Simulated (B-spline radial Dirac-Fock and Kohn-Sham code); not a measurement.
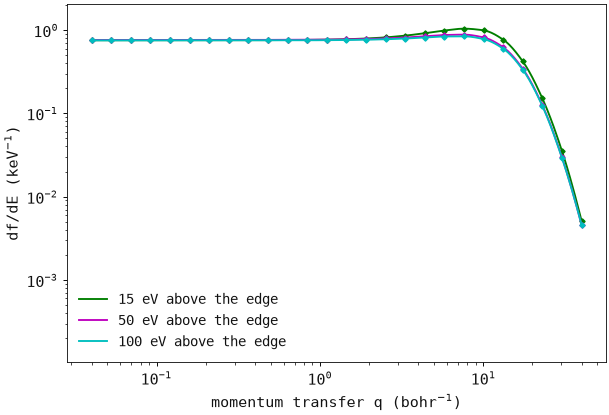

The generalised oscillator strength of one subshell against momentum transfer, at the energies in the key. The figure is for atomic Fr, M3 (3p3/2) edge at 3663.0 eV. Computed with a B-spline radial atomic code: first Born approximation, a Dirac–Hartree–Slater potential with a Latter tail, continuum alone (no white lines).

At 100 eV above the edge the optical limit (small q) is 0.752 keV⁻¹; the strength rises to 0.841 keV⁻¹ at q ≈ 7.6 bohr⁻¹ and has dropped to half near q ≈ 16 bohr⁻¹. At 15 eV above the edge the optical limit is 0.754 keV⁻¹.
